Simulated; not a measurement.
## Run report: CuO, geometry relaxation

System: CuO, multiplicity 2.
Method: r2SCAN/def2-SVP, UKS.

Figures and captions count atoms from 1; the log counts them from 0 in places.

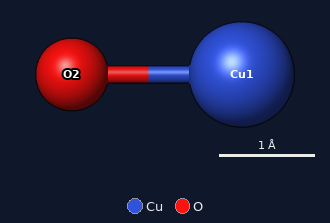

Figure 1. The structure as given in the input (ball-and-stick view, seen on its broad side; atoms are numbered from 1 in the order of the input). Sticks mark near contacts. Bond lengths as drawn: Cu–O 1.78 Å.

Input
```yaml
crystal:
  periodic: [false, false, false]
  atoms:
    - {symbol: Cu, position_ang: [-1.152790, 0.285260, -0.596950]}
    - {symbol: O, position_ang: [0.412870, 0.307820, 0.260030]}
basis:
  gaussian: {orbitals: def2-SVP}
magnetization: {spin_polarized: true, initial_magnetization: 1}
hamiltonian: {xc: {name: r2SCAN}}
relax: {}
```

Run as:
```bash
dft run input.yaml --threads 1 --pin off --max-ram 3480MiB --events-out events.jsonl --progress --plain --runs-dir runs
```

What the program printed
```
The last accepted step is kept in runs//last_step.txt (removed where the run ends without a failure and the disk answers)
Functional definition: r2SCAN
  name "r2SCAN"
  parameter k0 = 0.174
  parameter k1 = 0.065
  parameter a1 = 4.9479
  exchange = r2scan_x(k0 = k0, k1 = k1, a1 = a1)
  correlation = r2scan_c
527 factors; their error is unknown
mean field evaluation 1: about -46662.6596 eV, gradient 5.0e1 eV
mean field evaluation 2: about -46466.1524 eV, gradient 1.3e2 eV
mean field evaluation 4: about -46670.5240 eV, gradient 4.0e1 eV
mean field evaluation 8: about -46675.4477 eV, gradient 3.9e-1 eV
mean field evaluation 16: about -46675.4289 eV, gradient 2.3e-3 eV
mean field evaluation 32: about -46674.2021 eV, gradient 4.9e-2 eV
mean field evaluation 64: about -46674.8824 eV, gradient 9.6e0 eV
mean field -46675.42894162 eV, -1715.2903758623 hartree, gradient 1.7e-5 eV, S^2 0.778047; 11 other end points of the search recorded, 0 dependent functions left out
the calculation of the forces begins
reference -46675.42898018 eV, -1715.2903772794 hartree; 19, 18 occupied and 26, 27 virtual orbitals, 527 factors
relax step   1: F+E_penalty+E_count = -46675.42894162 eV  Δ(F+E_penalty+E_count) = +0.000e0 eV  max|allowed force component| = 1.029e0 eV/Å  Δτ_max = 0.0000 Å  (267 SCF iters, accepted)
these checks for a lower state are left out or cut short: starts, cluster_reference, orbital_swaps, neighbouring_geometries, increment
527 factors; their error is unknown
mean field -46675.45424615 eV, -1715.2913057868 hartree, gradient 2.2e-5 eV, S^2 0.775466; 0 other end points of the search recorded, 0 dependent functions left out
the calculation of the forces begins
reference -46675.45428533 eV, -1715.2913072266 hartree; 19, 18 occupied and 26, 27 virtual orbitals, 527 factors
relax step   2: F+E_penalty+E_count = -46675.45424615 eV  Δ(F+E_penalty+E_count) = -2.530e-2 eV  max|allowed force component| = 7.055e-1 eV/Å  Δτ_max = 0.0127 Å  (42 SCF iters, accepted)
these checks for a lower state are left out or cut short: starts, cluster_reference, orbital_swaps, neighbouring_geometries, increment
527 factors; their error is unknown
mean field evaluation 96: about -46675.4938 eV, gradient 4.7e-2 eV
mean field -46675.47244566 eV, -1715.2919746064 hartree, gradient 9.4e-6 eV, S^2 0.771070; 0 other end points of the search recorded, 0 dependent functions left out
the calculation of the forces begins
reference -46675.47248605 eV, -1715.2919760907 hartree; 19, 18 occupied and 26, 27 virtual orbitals, 527 factors
relax step   3: F+E_penalty+E_count = -46675.47244566 eV  Δ(F+E_penalty+E_count) = -1.820e-2 eV  max|allowed force component| = 1.458e-1 eV/Å  Δτ_max = 0.0265 Å  (41 SCF iters, accepted)
these checks for a lower state are left out or cut short: starts, cluster_reference, orbital_swaps, neighbouring_geometries, increment
527 factors; their error is unknown
mean field -46675.47310425 eV, -1715.2919988092 hartree, gradient 7.3e-6 eV, S^2 0.771646; 0 other end points of the search recorded, 0 dependent functions left out
the calculation of the forces begins
reference -46675.47314447 eV, -1715.2920002871 hartree; 19, 18 occupied and 26, 27 virtual orbitals, 527 factors
relax step   4: F+E_penalty+E_count = -46675.47310425 eV  Δ(F+E_penalty+E_count) = -6.586e-4 eV  max|allowed force component| = 3.373e-3 eV/Å  Δτ_max = 0.0039 Å  (42 SCF iters, accepted)
527 factors; their error is unknown
mean field evaluation 128: about -46675.4731 eV, gradient 1.4e-2 eV
mean field evaluation 160: about -46675.4731 eV, gradient 1.2e-5 eV
mean field evaluation 192: about -46675.4364 eV, gradient 1.0e0 eV
```

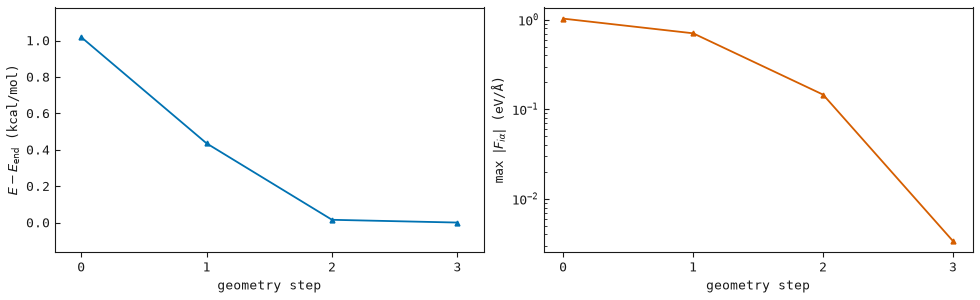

Figure 2. Progress of the relaxation, step by step (the first geometry is step 0 here and step 1 in the log).

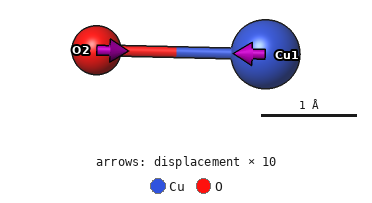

Figure 3. The starting structure with the displacements as pink arrows, magnified 10 times (ball-and-stick view, seen at a tilt). The two geometries are laid on each other by the best rigid fit. The largest moves after the best rigid fit, 0.035 Å, are those of Cu1 and O2. By element the largest moves are O 0.035 Å, Cu 0.035 Å. Distances before and after: Cu1–O2 1.785 → 1.714 Å. After 3 geometry steps the energy has fallen by 1.02 kcal/mol. The largest force component goes from 1 to 0.0034 eV/Å. (Atoms are counted from 1 in the order of the input.)

```
mean field -46675.47310425 eV, -1715.2919988092 hartree, gradient 6.5e-6 eV, S^2 0.771646; 13 other end points of the search recorded, 0 dependent functions left out
the calculation of the forces begins
reference -46675.47314447 eV, -1715.2920002871 hartree; 19, 18 occupied and 26, 27 virtual orbitals, 527 factors
Total energy: -46675.47314447 eV, -1715.2920002871 hartree
Atom 0 at    -1.121829     0.285706    -0.580003 Å, force    -0.003373    -0.000049    -0.001846 eV/Å
Atom 1 at     0.381909     0.307374     0.243083 Å, force     0.003373     0.000049     0.001846 eV/Å
Dipole moment:    -0.812643    -0.011710    -0.444808 e Å
```

Trajectory as extended XYZ (Å, eV, eV/Å), 4 frames, from step=1 to step=4
```
2
Properties=species:S:1:pos:R:3:forces:R:3 step=1 energy=-46675.42894
Cu   -1.1528    0.2853   -0.5969    1.0288   0.0148   0.5631
O     0.4129    0.3078    0.2600   -1.0288  -0.0148  -0.5631
2
Properties=species:S:1:pos:R:3:forces:R:3 step=2 energy=-46675.45425
Cu   -1.1416    0.2854   -0.5908    0.7055   0.0102   0.3862
O     0.4017    0.3077    0.2539   -0.7055  -0.0102  -0.3862
2
Properties=species:S:1:pos:R:3:forces:R:3 step=3 energy=-46675.47245
Cu   -1.1184    0.2858   -0.5781   -0.1458  -0.0021  -0.0798
O     0.3785    0.3073    0.2412    0.1458   0.0021   0.0798
2
Properties=species:S:1:pos:R:3:forces:R:3 step=4 energy=-46675.47310
Cu   -1.1218    0.2857   -0.5800   -0.0034   0.0000  -0.0018
O     0.3819    0.3074    0.2431    0.0034   0.0000   0.0018
```

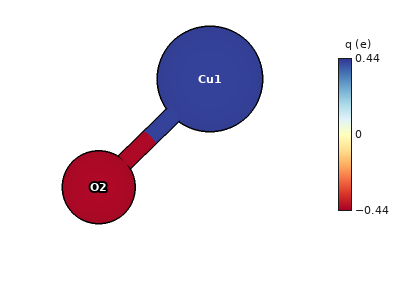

Figure 4. Mulliken charges, as the colour of each atom (ball-and-stick view, seen at an oblique angle; atoms are numbered from 1 in the order of the input). By element: Cu +0.42 and O −0.42 e.

Summary

- outcome: converged
- total energy: −1715.292000 hartree
- basis functions: 45
- largest force: 0.004 eV/Å
- ⟨S²⟩: 0.772
- SCF solution under orbital rotations: stable
- dipole moment: 4.45 D
- hardware: 1 thread of Intel Xeon @ 2.90GHz (Ice Lake), 32 GiB of memory available, shared host
- wall time: 26 s
- peak memory: 0.16 GiB
